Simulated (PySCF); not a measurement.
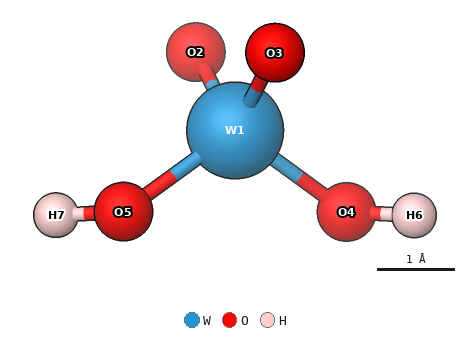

Fig. 1: The structure (ball-and-stick view, seen on its broad side; atoms are numbered from 1 in the order of the input). Sticks mark near contacts.

WH2O4: single-point calculation

WH2O4, multiplicity 3, computed with UHF/lanl2dz, mp2 (PySCF 2.14.0).

The run did not end well.

Log:
```
PySCF version 2.14.0

[INPUT] verbose = 4
[INPUT] num. atoms = 7
[INPUT] num. electrons = 48
[INPUT] charge = 0
[INPUT] spin (= nelec alpha-beta = 2S) = 2
[INPUT] symmetry False subgroup None
[INPUT] Mole.unit = angstrom
[INPUT] Symbol           X                Y                Z      unit          X                Y                Z       unit  Magmom
[INPUT]  1 W      0.015200000000   0.010900000000  -0.000400000000 AA    0.028723837093   0.020598014758  -0.000755890450 Bohr   0.0
[INPUT]  2 O      0.148200000000   1.266700000000  -1.178100000000 AA    0.280057411661   2.393716081987  -2.226286347350 Bohr   0.0
[INPUT]  3 O      1.517100000000  -0.075800000000   0.847000000000 AA    2.866903503578  -0.143241240242   1.600598027507 Bohr   0.0
[INPUT]  4 O     -0.310800000000  -1.633100000000  -0.898300000000 AA   -0.587326879515  -3.086111734027  -1.697540977697 Bohr   0.0
[INPUT]  5 O     -1.360100000000   0.431500000000   1.243400000000 AA   -2.570216502021   0.815416822750   2.349685463284 Bohr   0.0
[INPUT]  6 H      0.230400000000  -2.439600000000  -0.818900000000 AA    0.435392899100  -4.610175853489  -1.547496723406 Bohr   0.0
[INPUT]  7 H     -1.974500000000   1.185200000000   1.180800000000 AA   -3.731264232954   2.239703402835   2.231388607886 Bohr   0.0

nuclear repulsion = 221.284648287584
number of shells = 31
number of NR pGTOs = 146
number of NR cGTOs = 62
basis = lanl2dz
ecp = {'W': 'lanl2dz'}

******** <class 'pyscf.scf.uhf.UHF'> ********
method = UHF
initial guess = minao
damping factor = 0
level_shift factor = 0.3
DIIS = <class 'pyscf.scf.diis.CDIIS'>
diis_start_cycle = 1
diis_space = 8
diis_damp = 0
SCF conv_tol = 1e-09
SCF conv_tol_grad = None
SCF max_cycles = 50
direct_scf = True
direct_scf_tol = 1e-13
number electrons alpha = 25  beta = 23
Set gradient conv threshold to 3.16228e-05
init E= -365.775282839499
  alpha nocc = 25  HOMO = 0.344571248270219  LUMO = 0.36459749102443
  beta  nocc = 23  HOMO = -0.258054458239876  LUMO = -0.247750366477572

WARN: HOMO 0.344571248270219 >= LUMO -0.247750366477572

cycle= 1 E= -366.454733326224  delta_E= -0.679  |g|= 1.29  |ddm|= 3.01
  alpha nocc = 25  HOMO = -0.13720529172719  LUMO = -0.0508937616350114
  beta  nocc = 23  HOMO = -0.545465459101177  LUMO = -0.0973458427361589
  HOMO = -0.137205291727  LUMO = -0.0973458427362  gap/eV = 1.08463
cycle= 2 E= -367.093475660362  delta_E= -0.639  |g|= 0.991  |ddm|= 2.24
  alpha nocc = 25  HOMO = -0.143112764173333  LUMO = 0.230179405147966
  beta  nocc = 23  HOMO = -0.561687273635846  LUMO = 0.0434988108601164
  HOMO = -0.143112764173  LUMO = 0.0434988108601  gap/eV = 5.07796
cycle= 3 E= -367.497747566509  delta_E= -0.404  |g|= 0.296  |ddm|= 0.581
  alpha nocc = 25  HOMO = -0.163806041387206  LUMO = 0.329420468059087
  beta  nocc = 23  HOMO = -0.511222902338464  LUMO = 0.165979467190224
  HOMO = -0.163806041387  LUMO = 0.16597946719  gap/eV = 8.97392
cycle= 4 E= -367.569844947082  delta_E= -0.0721  |g|= 0.133  |ddm|= 0.333
  alpha nocc = 25  HOMO = -0.201795318798217  LUMO = 0.355676942643786
  beta  nocc = 23  HOMO = -0.505734476047742  LUMO = 0.193934735170147
  HOMO = -0.201795318798  LUMO = 0.19393473517  gap/eV = 10.76836
cycle= 5 E= -367.604573849447  delta_E= -0.0347  |g|= 0.0913  |ddm|= 0.314
  alpha nocc = 25  HOMO = -0.251821352430301  LUMO = 0.363016577075285
  beta  nocc = 23  HOMO = -0.496704314444804  LUMO = 0.232060062266259
  HOMO = -0.25182135243  LUMO = 0.232060062266  gap/eV = 13.16708
cycle= 6 E= -367.632116198898  delta_E= -0.0275  |g|= 0.0668  |ddm|= 0.349
  alpha nocc = 25  HOMO = -0.284089340838179  LUMO = 0.372055334163185
  beta  nocc = 23  HOMO = -0.471587712690049  LUMO = 0.280014349653742
  HOMO = -0.284089340838  LUMO = 0.280014349654  gap/eV = 15.35004
cycle= 7 E= -367.650799618868  delta_E= -0.0187  |g|= 0.0404  |ddm|= 0.338
  alpha nocc = 25  HOMO = -0.27470779385343  LUMO = 0.366941702370082
  beta  nocc = 23  HOMO = -0.479408622823231  LUMO = 0.271045106457228
  HOMO = -0.274707793853  LUMO = 0.271045106457  gap/eV = 14.85069
cycle= 8 E= -367.656169717664  delta_E= -0.00537  |g|= 0.0268  |ddm|= 0.148
  alpha nocc = 25  HOMO = -0.274094762105047  LUMO = 0.366743584423627
  beta  nocc = 23  HOMO = -0.47703840228977  LUMO = 0.274037896882747
  HOMO = -0.274094762105  LUMO = 0.274037896883  gap/eV = 14.91545
cycle= 9 E= -367.659627306635  delta_E= -0.00346  |g|= 0.0173  |ddm|= 0.123
  alpha nocc = 25  HOMO = -0.274723892467691  LUMO = 0.367076990389619
  beta  nocc = 23  HOMO = -0.473844516374466  LUMO = 0.275546945831771
  HOMO = -0.274723892468  LUMO = 0.275546945832  gap/eV = 14.97363
cycle= 10 E= -367.661231832176  delta_E= -0.0016  |g|= 0.0124  |ddm|= 0.0836
  alpha nocc = 25  HOMO = -0.27443882648242  LUMO = 0.366942314473387
  beta  nocc = 23  HOMO = -0.472626862747939  LUMO = 0.273493214993058
  HOMO = -0.274438826482  LUMO = 0.273493214993  gap/eV = 14.90999
cycle= 11 E= -367.662029499783  delta_E= -0.000798  |g|= 0.0104  |ddm|= 0.0563
  alpha nocc = 25  HOMO = -0.274059784458565  LUMO = 0.366803456527969
  beta  nocc = 23  HOMO = -0.472393148534303  LUMO = 0.2717974091927
  HOMO = -0.274059784459  LUMO = 0.271797409193  gap/eV = 14.85353
cycle= 12 E= -367.662534538078  delta_E= -0.000505  |g|= 0.00992  |ddm|= 0.0416
  alpha nocc = 25  HOMO = -0.274988456780552  LUMO = 0.366951773806354
  beta  nocc = 23  HOMO = -0.471801086568695  LUMO = 0.27232867360698
  HOMO = -0.274988456781  LUMO = 0.272328673607  gap/eV = 14.89326
cycle= 13 E= -367.662848704094  delta_E= -0.000314  |g|= 0.0102  |ddm|= 0.0273
  alpha nocc = 25  HOMO = -0.27669975558006  LUMO = 0.367213098543487
  beta  nocc = 23  HOMO = -0.471039445567669  LUMO = 0.273478987922868
  HOMO = -0.27669975558  LUMO = 0.273478987923  gap/eV = 14.97113
cycle= 14 E= -367.662730870841  delta_E= 0.000118  |g|= 0.00985  |ddm|= 0.0162
  alpha nocc = 25  HOMO = -0.27589862772081  LUMO = 0.366751627572913
  beta  nocc = 23  HOMO = -0.471430783773378  LUMO = 0.271875276932304
  HOMO = -0.275898627721  LUMO = 0.271875276932  gap/eV = 14.90569
cycle= 15 E= -367.662412946561  delta_E= 0.000318  |g|= 0.00888  |ddm|= 0.0374
  alpha nocc = 25  HOMO = -0.275636073054711  LUMO = 0.366734816106746
  beta  nocc = 23  HOMO = -0.471299304117242  LUMO = 0.271901521276101
  HOMO = -0.275636073055  LUMO = 0.271901521276  gap/eV = 14.89926
cycle= 16 E= -367.662064415504  delta_E= 0.000349  |g|= 0.00771  |ddm|= 0.0462
  alpha nocc = 25  HOMO = -0.275091285117378  LUMO = 0.366674651996967
  beta  nocc = 23  HOMO = -0.470686545571469  LUMO = 0.271972380972304
  HOMO = -0.275091285117  LUMO = 0.271972380972  gap/eV = 14.88636
cycle= 17 E= -367.661833990809  delta_E= 0.00023  |g|= 0.00634  |ddm|= 0.045
  alpha nocc = 25  HOMO = -0.274280110998996  LUMO = 0.366626825733198
  beta  nocc = 23  HOMO = -0.470398270420405  LUMO = 0.271379776296078
  HOMO = -0.274280110999  LUMO = 0.271379776296  gap/eV = 14.84816
cycle= 18 E= -367.66168334112  delta_E= 0.000151  |g|= 0.00462  |ddm|= 0.0507
  alpha nocc = 25  HOMO = -0.273250805976861  LUMO = 0.366625926760833
  beta  nocc = 23  HOMO = -0.469989805558276  LUMO = 0.270861615530844
  HOMO = -0.273250805977  LUMO = 0.270861615531  gap/eV = 14.80605
cycle= 19 E= -367.661655271635  delta_E= 2.81e-05  |g|= 0.00327  |ddm|= 0.028
  alpha nocc = 25  HOMO = -0.273890262690234  LUMO = 0.366621979729303
  beta  nocc = 23  HOMO = -0.469779252200523  LUMO = 0.270660994792285
  HOMO = -0.27389026269  LUMO = 0.270660994792  gap/eV = 14.81799
cycle= 20 E= -367.661654157861  delta_E= 1.11e-06  |g|= 0.00258  |ddm|= 0.0185
  alpha nocc = 25  HOMO = -0.273864520769884  LUMO = 0.366620860904263
  beta  nocc = 23  HOMO = -0.469865963454666  LUMO = 0.270474622890609
  HOMO = -0.27386452077  LUMO = 0.270474622891  gap/eV = 14.81222
cycle= 21 E= -367.661664889922  delta_E= -1.07e-05  |g|= 0.00214  |ddm|= 0.0135
  alpha nocc = 25  HOMO = -0.273656719069407  LUMO = 0.366619596342315
  beta  nocc = 23  HOMO = -0.469805737491326  LUMO = 0.270514785076191
  HOMO = -0.273656719069  LUMO = 0.270514785076  gap/eV = 14.80766
cycle= 22 E= -367.661675603761  delta_E= -1.07e-05  |g|= 0.00212  |ddm|= 0.00765
  alpha nocc = 25  HOMO = -0.273647081001322  LUMO = 0.366621227249647
  beta  nocc = 23  HOMO = -0.469759487141967  LUMO = 0.270504572504313
  HOMO = -0.273647081001  LUMO = 0.270504572504  gap/eV = 14.80712
cycle= 23 E= -367.661676779964  delta_E= -1.18e-06  |g|= 0.00213  |ddm|= 0.00272
  alpha nocc = 25  HOMO = -0.273550714594698  LUMO = 0.366621666474124
  beta  nocc = 23  HOMO = -0.469759746252128  LUMO = 0.270490281209181
  HOMO = -0.273550714595  LUMO = 0.270490281209  gap/eV = 14.80411
cycle= 24 E= -367.66167484228  delta_E= 1.94e-06  |g|= 0.00211  |ddm|= 0.00108
  alpha nocc = 25  HOMO = -0.273526996992807  LUMO = 0.366621358892512
  beta  nocc = 23  HOMO = -0.46977667248029  LUMO = 0.270480100173991
  HOMO = -0.273526996993  LUMO = 0.270480100174  gap/eV = 14.80319
cycle= 25 E= -367.661667217366  delta_E= 7.62e-06  |g|= 0.00209  |ddm|= 0.0036
  alpha nocc = 25  HOMO = -0.27347309699625  LUMO = 0.366626743658074
  beta  nocc = 23  HOMO = -0.469820982587915  LUMO = 0.270418194440092
  HOMO = -0.273473096996  LUMO = 0.27041819444  gap/eV = 14.80004
cycle= 26 E= -367.661654780705  delta_E= 1.24e-05  |g|= 0.00199  |ddm|= 0.00793
  alpha nocc = 25  HOMO = -0.273545167664896  LUMO = 0.366630396872254
  beta  nocc = 23  HOMO = -0.469917982552369  LUMO = 0.270521265352794
  HOMO = -0.273545167665  LUMO = 0.270521265353  gap/eV = 14.80480
cycle= 27 E= -367.661647251701  delta_E= 7.53e-06  |g|= 0.00186  |ddm|= 0.0102
  alpha nocc = 25  HOMO = -0.27349191498628  LUMO = 0.366628515765972
  beta  nocc = 23  HOMO = -0.469965049912778  LUMO = 0.270561464248532
  HOMO = -0.273491914986  LUMO = 0.270561464249  gap/eV = 14.80445
cycle= 28 E= -367.66165137209  delta_E= -4.12e-06  |g|= 0.00186  |ddm|= 0.00629
  alpha nocc = 25  HOMO = -0.273487097312854  LUMO = 0.366628726956296
  beta  nocc = 23  HOMO = -0.469956757113049  LUMO = 0.27056788517093
  HOMO = -0.273487097313  LUMO = 0.270567885171  gap/eV = 14.80449
cycle= 29 E= -367.661653630492  delta_E= -2.26e-06  |g|= 0.00189  |ddm|= 0.00303
  alpha nocc = 25  HOMO = -0.273502707000853  LUMO = 0.366628899611186
  beta  nocc = 23  HOMO = -0.470009577965156  LUMO = 0.270631712808163
  HOMO = -0.273502707001  LUMO = 0.270631712808  gap/eV = 14.80665
cycle= 30 E= -367.66165260523  delta_E= 1.03e-06  |g|= 0.00189  |ddm|= 0.00154
  alpha nocc = 25  HOMO = -0.273493538799922  LUMO = 0.366627623524033
  beta  nocc = 23  HOMO = -0.470022557686857  LUMO = 0.270621497584838
  HOMO = -0.2734935388  LUMO = 0.270621497585  gap/eV = 14.80612
cycle= 31 E= -367.661655396091  delta_E= -2.79e-06  |g|= 0.00191  |ddm|= 0.00172
  alpha nocc = 25  HOMO = -0.273453909735368  LUMO = 0.366627179860576
  beta  nocc = 23  HOMO = -0.469959837469132  LUMO = 0.27056908671195
  HOMO = -0.273453909735  LUMO = 0.270569086712  gap/eV = 14.80362
cycle= 32 E= -367.661654301729  delta_E= 1.09e-06  |g|= 0.0019  |ddm|= 0.00111
  alpha nocc = 25  HOMO = -0.273475417044825  LUMO = 0.366627813536081
  beta  nocc = 23  HOMO = -0.470004884221606  LUMO = 0.270578678172663
  HOMO = -0.273475417045  LUMO = 0.270578678173  gap/eV = 14.80447
cycle= 33 E= -367.661653597407  delta_E= 7.04e-07  |g|= 0.0019  |ddm|= 0.0005
  alpha nocc = 25  HOMO = -0.273459722268973  LUMO = 0.366628118502278
  beta  nocc = 23  HOMO = -0.470023594424113  LUMO = 0.270556458033377
  HOMO = -0.273459722269  LUMO = 0.270556458033  gap/eV = 14.80343
cycle= 34 E= -367.661652275326  delta_E= 1.32e-06  |g|= 0.00189  |ddm|= 0.0016
  alpha nocc = 25  HOMO = -0.273471935309628  LUMO = 0.366625773872156
  beta  nocc = 23  HOMO = -0.469965159931457  LUMO = 0.27062721558865
  HOMO = -0.27347193531  LUMO = 0.270627215589  gap/eV = 14.80569
cycle= 35 E= -367.661653452539  delta_E= -1.18e-06  |g|= 0.00186  |ddm|= 0.00408
  alpha nocc = 25  HOMO = -0.27345532478302  LUMO = 0.366625452944978
  beta  nocc = 23  HOMO = -0.469948191712749  LUMO = 0.270608209467561
  HOMO = -0.273455324783  LUMO = 0.270608209468  gap/eV = 14.80472
cycle= 36 E= -367.661653428942  delta_E= 2.36e-08  |g|= 0.00185  |ddm|= 0.00265
  alpha nocc = 25  HOMO = -0.273413636417807  LUMO = 0.36662691910877
  beta  nocc = 23  HOMO = -0.469901595071455  LUMO = 0.270585430865179
  HOMO = -0.273413636418  LUMO = 0.270585430865  gap/eV = 14.80297
cycle= 37 E= -367.661654709883  delta_E= -1.28e-06  |g|= 0.00187  |ddm|= 0.00137
  alpha nocc = 25  HOMO = -0.273410331824856  LUMO = 0.366627406860525
  beta  nocc = 23  HOMO = -0.469916545171616  LUMO = 0.270587478693637
  HOMO = -0.273410331825  LUMO = 0.270587478694  gap/eV = 14.80293
cycle= 38 E= -367.661654007454  delta_E= 7.02e-07  |g|= 0.00187  |ddm|= 0.00102
  alpha nocc = 25  HOMO = -0.273411960267712  LUMO = 0.366626391459351
  beta  nocc = 23  HOMO = -0.469880441431338  LUMO = 0.270574340071958
  HOMO = -0.273411960268  LUMO = 0.270574340072  gap/eV = 14.80262
cycle= 39 E= -367.661660609933  delta_E= -6.6e-06  |g|= 0.00192  |ddm|= 0.00343
  alpha nocc = 25  HOMO = -0.273397016757814  LUMO = 0.366628046657388
  beta  nocc = 23  HOMO = -0.469924834701857  LUMO = 0.270595414433544
  HOMO = -0.273397016758  LUMO = 0.270595414434  gap/eV = 14.80279
cycle= 40 E= -367.661659294809  delta_E= 1.32e-06  |g|= 0.00194  |ddm|= 0.000899
  alpha nocc = 25  HOMO = -0.273393725735229  LUMO = 0.366628829488546
  beta  nocc = 23  HOMO = -0.469953910107561  LUMO = 0.270612559504992
  HOMO = -0.273393725735  LUMO = 0.270612559505  gap/eV = 14.80317
cycle= 41 E= -367.661656242385  delta_E= 3.05e-06  |g|= 0.00193  |ddm|= 0.00155
  alpha nocc = 25  HOMO = -0.27340234212415  LUMO = 0.366628737098965
  beta  nocc = 23  HOMO = -0.469977267477304  LUMO = 0.27062492438208
  HOMO = -0.273402342124  LUMO = 0.270624924382  gap/eV = 14.80374
cycle= 42 E= -367.661654966134  delta_E= 1.28e-06  |g|= 0.00191  |ddm|= 0.000752
  alpha nocc = 25  HOMO = -0.273360815390584  LUMO = 0.366635547829834
  beta  nocc = 23  HOMO = -0.470149770999715  LUMO = 0.270718545703328
  HOMO = -0.273360815391  LUMO = 0.270718545703  gap/eV = 14.80515
cycle= 43 E= -367.661645694371  delta_E= 9.27e-06  |g|= 0.00183  |ddm|= 0.00541
  alpha nocc = 25  HOMO = -0.27340149355806  LUMO = 0.366635879999068
  beta  nocc = 23  HOMO = -0.470198475294245  LUMO = 0.270768592254138
  HOMO = -0.273401493558  LUMO = 0.270768592254  gap/eV = 14.80762
cycle= 44 E= -367.661641730546  delta_E= 3.96e-06  |g|= 0.00178  |ddm|= 0.00431
  alpha nocc = 25  HOMO = -0.273412966330579  LUMO = 0.366639470644394
  beta  nocc = 23  HOMO = -0.470244387050784  LUMO = 0.270748390736147
  HOMO = -0.273412966331  LUMO = 0.270748390736  gap/eV = 14.80738
cycle= 45 E= -367.661638002371  delta_E= 3.73e-06  |g|= 0.00174  |ddm|= 0.00522
  alpha nocc = 25  HOMO = -0.273423347585439  LUMO = 0.366640012549841
  beta  nocc = 23  HOMO = -0.470257419107893  LUMO = 0.270741693969795
  HOMO = -0.273423347585  LUMO = 0.27074169397  gap/eV = 14.80749
cycle= 46 E= -367.661637280471  delta_E= 7.22e-07  |g|= 0.00173  |ddm|= 0.0037
  alpha nocc = 25  HOMO = -0.273436316400423  LUMO = 0.366639723789235
  beta  nocc = 23  HOMO = -0.470284919848726  LUMO = 0.270764092169525
  HOMO = -0.2734363164  LUMO = 0.27076409217  gap/eV = 14.80845
cycle= 47 E= -367.661638123983  delta_E= -8.44e-07  |g|= 0.00173  |ddm|= 0.00143
  alpha nocc = 25  HOMO = -0.273454792441671  LUMO = 0.366638988270394
  beta  nocc = 23  HOMO = -0.470374629685068  LUMO = 0.270845173126473
  HOMO = -0.273454792442  LUMO = 0.270845173126  gap/eV = 14.81116
cycle= 48 E= -367.661633630038  delta_E= 4.49e-06  |g|= 0.00173  |ddm|= 0.00286
  alpha nocc = 25  HOMO = -0.27345351319237  LUMO = 0.366640185631216
  beta  nocc = 23  HOMO = -0.470372232929492  LUMO = 0.270820013630223
  HOMO = -0.273453513192  LUMO = 0.27082001363  gap/eV = 14.81044
cycle= 49 E= -367.661631436372  delta_E= 2.19e-06  |g|= 0.00172  |ddm|= 0.00184
  alpha nocc = 25  HOMO = -0.273457309196628  LUMO = 0.366639613103802
  beta  nocc = 23  HOMO = -0.470318967471894  LUMO = 0.270769993810607
  HOMO = -0.273457309197  LUMO = 0.270769993811  gap/eV = 14.80918
cycle= 50 E= -367.661634968275  delta_E= -3.53e-06  |g|= 0.00172  |ddm|= 0.00214
SCF not converged.
SCF energy = -367.661634968275 after 50 cycles  <S^2> = 2.3138643  2S+1 = 3.2024143

******** <class 'pyscf.mp.ump2.UMP2'> ********
nocc = (np.int64(21), np.int64(19)), nmo = (58, 58)
frozen orbitals 4
Init E(MP2) = -0.642842709528496
cycle = 1  E_corr(MP2) = -0.642844100446429  dE = -1.39091793e-06  norm(t2) = 4.37805e-05
cycle = 2  E_corr(MP2) = -0.642844102187703  dE = -1.74127401e-09  norm(t2) = 7.23489e-09
```

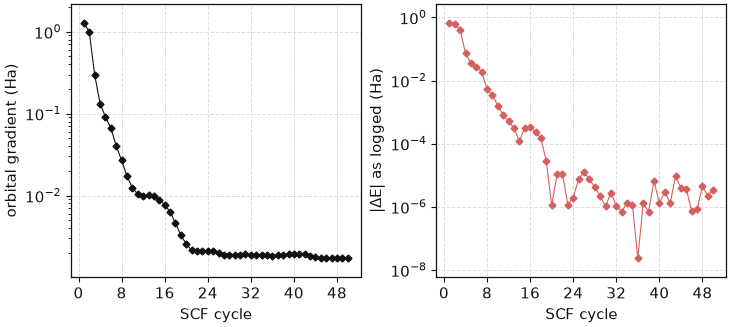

Fig. 2: Convergence of the self-consistent field: orbital gradient and size of the energy change against the SCF cycle. The residual stalls near 2 × 10⁻³ and no longer falls.

```
E(UMP2) = -368.304479070463  E_corr = -0.642844102187703
E(SCS-UMP2) = -368.268956964014  E_corr = -0.607321995739069
E_corr(same-spin) = -0.189335684868663
E_corr(oppo-spin) = -0.45350841731904
Dipole moment(X, Y, Z, Debye): -0.56731, -0.37157,  0.11690
orbital energies (hartree): [array([-0.5408, -0.5154, -0.2735,  0.3572,  0.3647,  0.3807]), array([-0.5165, -0.5055, -0.4703,  0.2708,  0.3661,  0.3666])]
```

This output came from the following input.

The input:
```python
from pyscf import gto, scf, mp

mol = gto.M(
    atom='W 0.0152 0.0109 -0.0004; O 0.1482 1.2667 -1.1781; O 1.5171 -0.0758 0.847; O -0.3108 -1.6331 -0.8983; O -1.3601 0.4315 1.2434; H 0.2304 -2.4396 -0.8189; H -1.9745 1.1852 1.1808',
    basis='lanl2dz',
    ecp={'W': 'lanl2dz'},
    charge=0,
    spin=2,
    verbose=4,
)
mf = scf.UHF(mol)
mf.level_shift = 0.3
mf.kernel()
mp.MP2(mf, frozen=4).kernel()
mf.dip_moment()
print('orbital energies (hartree):', [e[max(0, n-3):n+3].round(4) for e, n in zip(mf.mo_energy, mol.nelec)])
```

Command:
```bash
OMP_NUM_THREADS=1 python input.py
```

What the run reported:

| quantity | value |
| --- | --- |
| outcome | not converged |
| SCF energy | −367.661635 hartree |
| ⟨S²⟩ | 2.314 |
| dipole moment | 0.69 D |
| hardware | 1 CPU thread, shared host |
| wall time | 4.9 s |

What went wrong:

The run did not converge. Its last values are not results. The SCF reached its limit of 50 cycles, and the later steps ran on the unconverged orbitals.

Hardware: one thread of Arm Neoverse N1. The machine was shared with other jobs.
